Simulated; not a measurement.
## Frequency calculation of SiN$_{2}$H$_{6}$

System: SiN$_{2}$H$_{6}$.
Method: HF/3-21G, RHF.

The geometry was optimised with HF/3-21G.

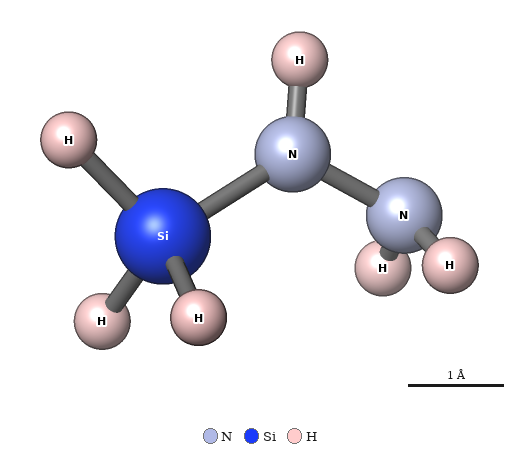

*The structure as given in the input (ball-and-stick view, seen at a tilt).*

Bond lengths as drawn: H–N 1.00 Å, H–Si 1.49 Å, N–N 1.44 Å and N–Si 1.75 Å.

## Input
```yaml
basis:
  gaussian:
    orbitals: 3-21G.json
crystal:
  periodic: [false, false, false]
  atoms:
    - {symbol: N, position_ang: [-0.564988, 0.927580, -1.240331]}
    - {symbol: "N", position_ang: [-0.241092, 0.723533, 0.150806]}
    - {symbol: Si, position_ang: [0.422186, -0.761447, 0.784982]}
    - {symbol: H, position_ang: [0.254903, 0.874792, -1.818798]}
    - {symbol: H, position_ang: [-1.290669, 0.301913, -1.542928]}
    - {symbol: H, position_ang: [-0.444379, 1.534260, 0.694567]}
    - {symbol: H, position_ang: [1.733678, -1.104812, 0.165411]}
    - {symbol: H, position_ang: [-0.480878, -1.925537, 0.558823]}
    - {symbol: H, position_ang: [0.611139, -0.570082, 2.247368]}
hamiltonian:
  xc: hf
phonons:
  temperatures: {t_min: 298.15, t_max: 298.15, t_step: 1}
```

Hardware: 1 thread of Intel Xeon (Granite Rapids), 16 GiB of memory available, shared host.

Launch command:
```bash
dft run in.yaml --threads 1 --pin off --max-ram 3480MiB --events-out events.jsonl --progress --plain --runs-dir runs
```

## What the program printed
```
Functional definition: HF
  name "HF"
  exchange = exact_x
  correlation = 0
564 factors; integrals over basis functions are off by at most 3.2e-4 eV
mean field evaluation 1: about -10859.5979 eV, gradient 2.2e1 eV
mean field evaluation 2: about -10859.5998 eV, gradient 2.2e1 eV
mean field evaluation 4: about -10860.6993 eV, gradient 2.1e0 eV
mean field evaluation 8: about -10860.7118 eV, gradient 5.7e-3 eV
mean field -10860.71182152 eV, -399.1237977859 hartree, gradient 1.9e-5 eV, S^2 0.000000; 0 other end points of the search recorded, 0 dependent functions left out
the calculation of the forces begins
reference -10860.71182152 eV, -399.1237977859 hartree; 17, 17 occupied and 26, 26 virtual orbitals, 564 factors
these checks for a lower state are left out or cut short: stability, starts, cluster_reference, orbital_swaps, neighbouring_geometries, increment
564 factors; integrals over basis functions are off by at most 3.2e-4 eV
mean field evaluation 16: about -10860.7116 eV, gradient 1.4e-6 eV
mean field -10860.71161165 eV, -399.1237900735 hartree, gradient 1.4e-6 eV, S^2 0.000000; 0 other end points of the search recorded, 0 dependent functions left out
[... from here on the field's lines of each further geometry are left out, up to the last ...]
the calculation of the forces begins
reference -10860.71176491 eV, -399.1237957056 hartree; 17, 17 occupied and 26, 26 virtual orbitals, 564 factors
these checks for a lower state are left out or cut short: stability, starts, cluster_reference, orbital_swaps, neighbouring_geometries, increment
564 factors; integrals over basis functions are off by at most 3.2e-4 eV
mean field -10860.71176429 eV, -399.1237956827 hartree, gradient 1.4e-6 eV, S^2 0.000000; 0 other end points of the search recorded, 0 dependent functions left out
the calculation of the forces begins
reference -10860.71176429 eV, -399.1237956827 hartree; 17, 17 occupied and 26, 26 virtual orbitals, 564 factors
Total energy: -10860.71182152 eV, -399.1237977859 hartree
Atom 0 at    -0.564988     0.927580    -1.240331 Å, force     0.000022    -0.000163     0.000115 eV/Å
Atom 1 at    -0.241092     0.723533     0.150806 Å, force    -0.000051     0.000145    -0.000078 eV/Å
Atom 2 at     0.422186    -0.761447     0.784982 Å, force    -0.000018    -0.000035    -0.000064 eV/Å
Atom 3 at     0.254903     0.874792    -1.818798 Å, force    -0.000015    -0.000021     0.000087 eV/Å
Atom 4 at    -1.290669     0.301913    -1.542928 Å, force     0.000076     0.000211    -0.000011 eV/Å
Atom 5 at    -0.444379     1.534260     0.694567 Å, force    -0.000109    -0.000041    -0.000161 eV/Å
Atom 6 at     1.733678    -1.104812     0.165411 Å, force     0.000019    -0.000008    -0.000048 eV/Å
Atom 7 at    -0.480878    -1.925537     0.558823 Å, force     0.000021    -0.000028     0.000117 eV/Å
Atom 8 at     0.611139    -0.570082     2.247368 Å, force     0.000054    -0.000059     0.000042 eV/Å
Dipole moment:     0.033202    -0.120804    -0.065136 e Å
Vibrations: 141.17 258.47 279.35 573.71 696.79 790.18 834.45 914.42 993.75 1035.57 1102.62 1231.34 1394.72 1519.23 1852.79 2243.08 2269.86 2288.63 3632.92 3745.13 3804.25 cm⁻¹, zero-point energy 1.959102 eV
```

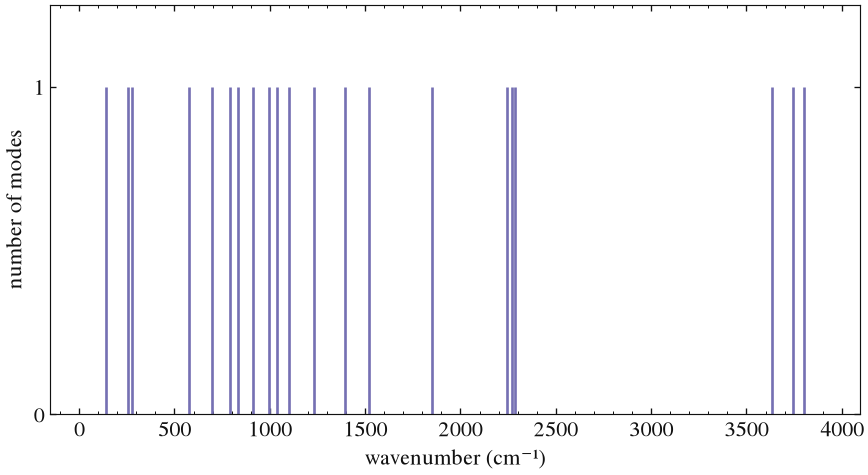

*Harmonic vibrational wavenumbers from the force constants; neighbouring modes closer than 17 cm⁻¹ are counted in one stick.*

21 modes from 141 to 3804 cm⁻¹, none imaginary.

## Results in brief

```json
{"quantity": "outcome", "value": "converged"}
{"quantity": "total energy", "value": "−399.123798 hartree"}
{"quantity": "basis functions", "value": "43"}
{"quantity": "largest force", "value": "0.000 eV/Å"}
{"quantity": "zero-point energy", "value": "0.071996 hartree"}
{"quantity": "dipole moment", "value": "0.68 D"}
{"quantity": "wavenumbers, lowest and highest", "value": "141 and 3804 cm⁻¹"}
{"quantity": "wall time", "value": "11 s"}
{"quantity": "peak memory", "value": "0.1 GiB"}
```
